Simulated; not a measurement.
# GeH₃N₂ (doublet): what the fields show

The calculation's input:

```
crystal:
  periodic: [false, false, false]
  atoms:
    - {symbol: Ge, position_ang: [0.842003, -1.141079, 1.032873]}
    - {symbol: "N", position_ang: [0.118094, 0.045424, -1.434441]}
    - {symbol: "N", position_ang: [0.486775, 0.261880, -0.196746]}
    - {symbol: H, position_ang: [0.585724, 1.238019, 0.114313]}
    - {symbol: H, position_ang: [-0.010570, 0.962614, -1.889218]}
    - {symbol: H, position_ang: [1.174835, -0.019178, 2.128999]}
basis:
  gaussian:
    orbitals: def2-TZVPD
magnetization:
  spin_polarized: true
  initial_magnetization: 1
hamiltonian:
  xc: pbe0
output:
  forces: true
  orbitals: {seedname: orbitals}
```

Run with:

```sh
dft run input.yaml --threads 1 --pin off --max-ram 2610MiB --events-out events.jsonl --progress --plain --runs-dir runs
```

Geometry: r2SCAN-D4/def2-SVP.

Theory: isolated molecule in a Gaussian basis; Kohn-Sham density functional theory, functional PBE0.

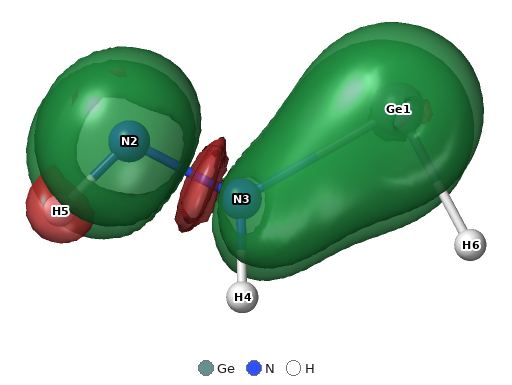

Figure 1. Isosurfaces of the spin density at +0.015 (green) and −0.015 e/Å³ (red), seen across its widest extent.

### Describe the spin distribution.

The unpaired spin (1 electron) lies mostly on N2 (about 0.5), Ge1 (about 0.3) and N3 (about 0.1), in electrons by Hirshfeld's partition.

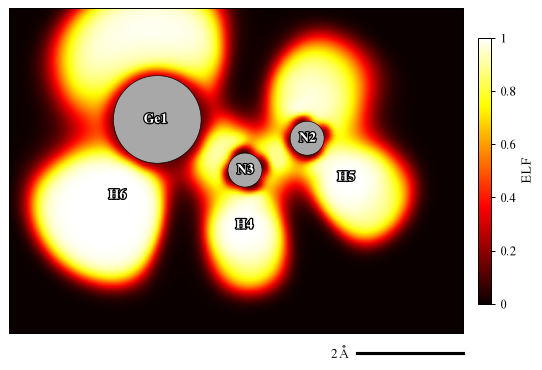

Figure 2. ELF on the molecular plane. Grey discs cover the atomic cores.

### Interpret the plot.

The plane passes through Ge, N and H nuclei.
N–N (1.31 Å): the ELF peaks at about 0.90 between the atoms: localised, covalent bonding.
Ge–N (1.90 Å): the ELF peaks at about 0.90 in the valence shell of N, 0.6 Å from its nucleus, and is about 0.45 at the midpoint.
N–H (1.03 Å): the ELF climbs to about 1 towards the hydrogen, as it does in any bond to H (an ordinary covalent bond to hydrogen).
Ge–H (1.60 Å): the ELF climbs to about 1 towards the hydrogen.
The ELF also peaks beside N2, away from the bonds: non-bonding electrons, paired or unpaired.

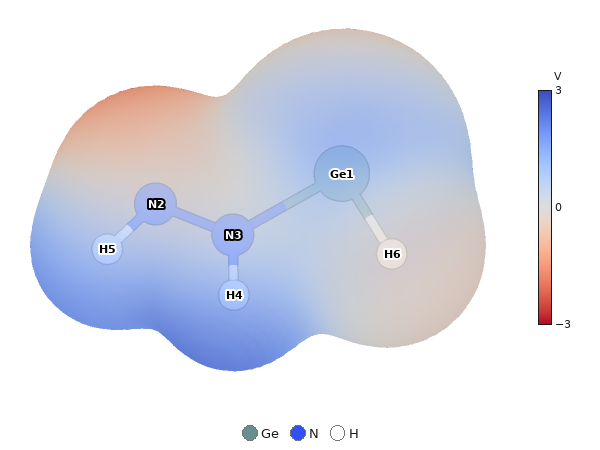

Figure 3. The molecular electrostatic potential painted on the density surface at 0.002 e/bohr³, seen at a tilt; the colour scale runs from red (negative) to blue (positive).

### Which sites attract a positive test charge, and which a negative one?

A positive charge is drawn to the negative regions and a negative charge to the positive ones. The most negative region (about −1.7 V, or −39 kcal/mol for a unit charge) lies over N2, the most positive (about +2.2 V, or +51 kcal/mol for a unit charge) over H4. N2 is a likely acceptor of a hydrogen bond.

### What dipole moment does the calculation give?

Its dipole moment is 2.37 D.

The run behind this (6 atoms in its input) took 16 s (wall time) on one thread of Intel Xeon at 2.5 GHz (Skylake/Cascade Lake). The host was shared, so the time is rough. The program was a development build.
